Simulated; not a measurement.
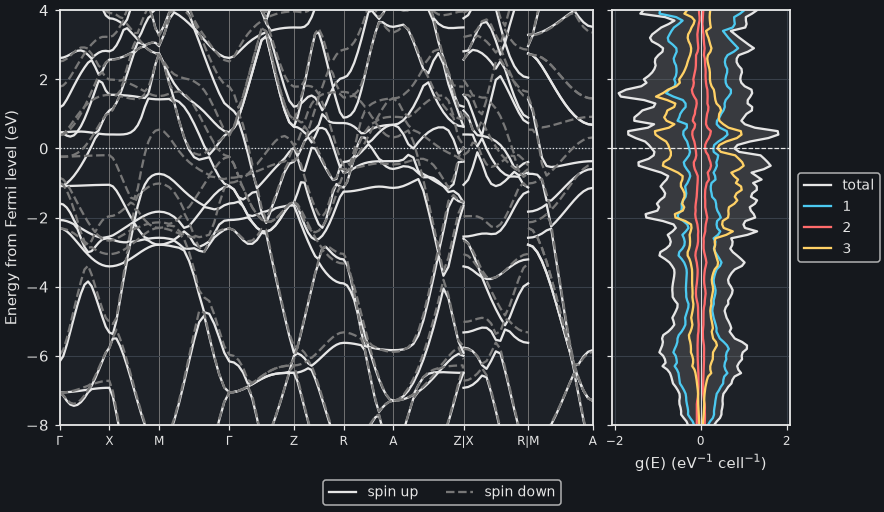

Band structure and density of states. Energies are counted from the Fermi level. The partial curves are projected on Löwdin-orthogonalised atomic shells. Spin-down states are drawn negative.

System: MnC$_{3}$, space group P4/mmm (No. 123), 4 atoms in the cell.

Computed with an electronic-structure code: DFT PBE, scalar-relativistic, plane waves, PAW, spin-polarised, 14×14×18 k mesh, 420 eV cutoff.

**The numbered curves are projections. Which is which? The candidates: C 2p, C 2s, Mn 3d.**

1 is C 2p; 2 is C 2s; 3 is Mn 3d.

**Metal, semiconductor or insulator?**

A metal: 2 spin-up and 3 spin-down bands cross the Fermi level along this path.

The structure is an invented one, so it need not be a known or stable phase.

The run behind this (4 atoms in its input, 2 SCF iterations) took 67 s (wall time) on one thread of Intel Xeon at 2.7 GHz, with a peak memory of 0.64 GiB. The host was shared, and the program was a development build.
